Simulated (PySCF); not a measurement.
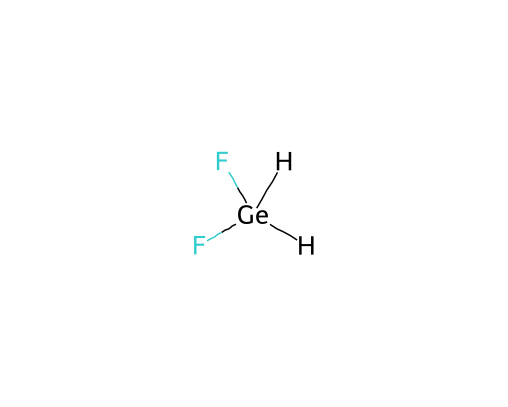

Figure made from data computed with PySCF.

A structural formula.

> Write the SMILES.

[F][GeH2][F]

> Give the formula, hydrogens included.

F2GeH2.

> An optimisation with PBE0-D3(BJ)/def2-SVP gave a structure of which point group?

C2v.

The PBE0-D3(BJ)/def2-SVP geometry optimisation behind this (5 atoms in its input) took 7.2 s of wall time on one thread (processor not recorded).
